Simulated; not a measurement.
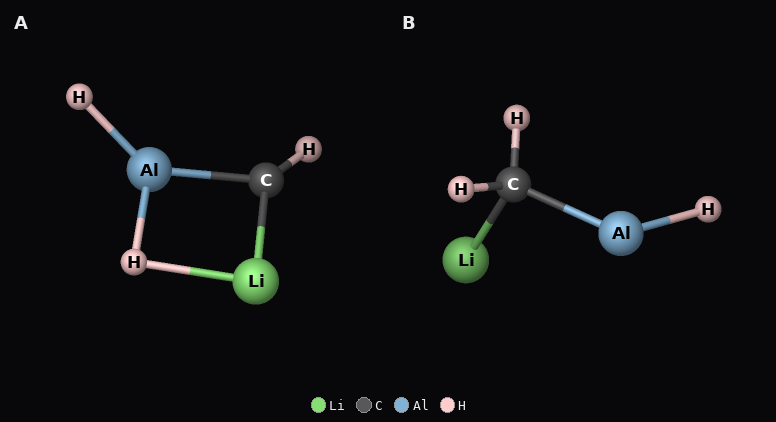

2 stationary structures of one formula. The species is neutral and a spin doublet. Geometries: PBE-D4/def2-SVP. Electronic energies: PBE-D4/def2-SVP, without zero-point energy. No frequency run is at hand to confirm each as a minimum.

### Rank them by energy, lowest first.

B is lowest (C1); A lies 81.2 kJ/mol above it (C1).

Of two timed runs behind this (inputs of 6 atoms), the shorter needed 24 s of wall time and the longer 31 s, on 2 threads of Arm Neoverse V2. The hosts were shared with other jobs. The program was a development build.
